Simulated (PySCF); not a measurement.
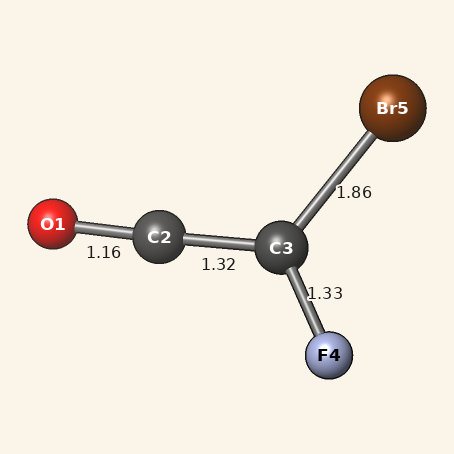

Bond lengths are marked in Å; every bond is drawn as one stick. The computed structure is the end point of a PBE0-D3(BJ)/def2-SVP optimisation. No frequency run is at hand to confirm it as a minimum.

**Which of the marked bonds are single, double, triple or aromatic?**

O1–C2 double; C2–C3 double; C3–F4 single; C3–Br5 single.

**Write the SMILES.**

O=C=C(F)Br

Run time: the PBE0-D3(BJ)/def2-SVP geometry optimisation behind this (5 atoms in its input) took 11 s of wall time on one thread of Arm Neoverse V2, with a peak memory of 0.36 GiB. The host was shared with other jobs.
